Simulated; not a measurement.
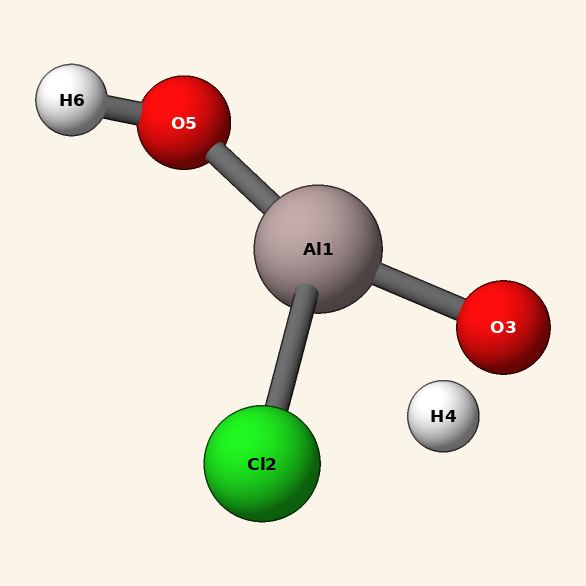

The questions are on Mulliken charges. Geometry: start. Properties computed with RKS PBE0-D4/def2-SVP.

Which atom carries the highest charge (most positive or least negative)?

Al1 (0.88 e).

And the lowest?

O3 (−0.51 e).

Give the Mulliken charges atom by atom.

```tsv
atom	value (e)
Al1	0.88
Cl2	−0.42
O3	−0.51
H4	0.28
O5	−0.44
H6	0.22
```

Mulliken values depend strongly on the basis set and can even reverse the polarity of a bond.

Cost: the PBE0-D4/def2-SVP run behind this (6 atoms in its input) took 27 s of wall time on 2 threads of Arm Neoverse V2. The host was shared, and the program was a development build.
